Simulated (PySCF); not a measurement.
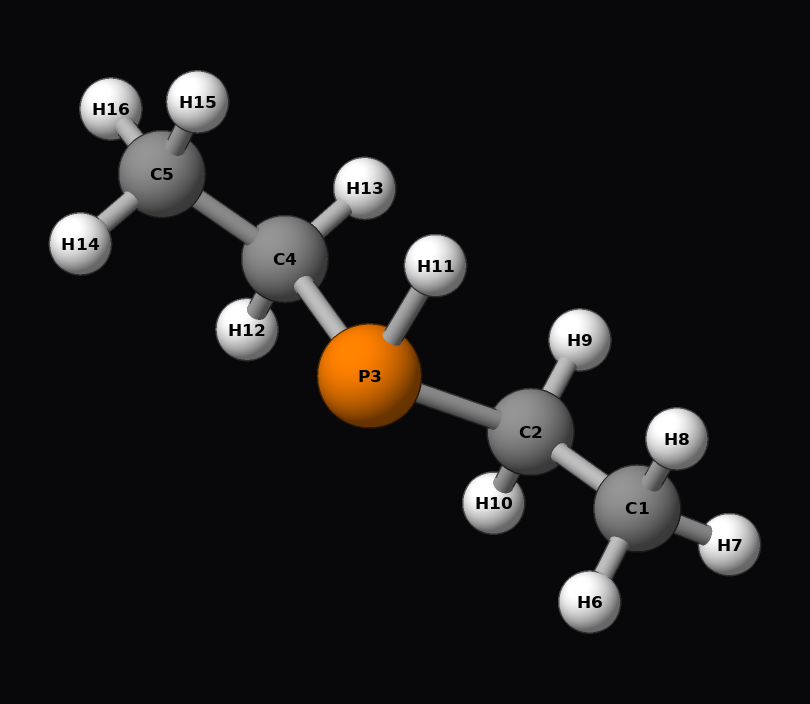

The computed structure is the end point of a PBE0-D3(BJ)/def2-SVP optimisation. No frequency run is at hand to confirm it as a minimum. Properties computed with GIAO PBE0/pcSseg-1 NMR shielding, non-relativistic, gas phase (PySCF 2.14.0). Principal shieldings σ11 ≤ σ22 ≤ σ33, span Ω = σ33 − σ11, skew κ = 3(σiso − σ22)/Ω.

Give the shielding tensors of the P atoms.

```
atom    σ11    σ22    σ33   σiso     Ω      κ
  P3  329.5  412.8  414.6  385.6  85.1  −0.96
```

Shieldings and span in ppm.

The PBE0/pcSseg-1 NMR shielding run behind this (16 atoms in its input) took 13 s (wall time) on one thread of Arm Neoverse V1, with a peak memory of 0.79 GiB. The host was shared, so the time is rough.
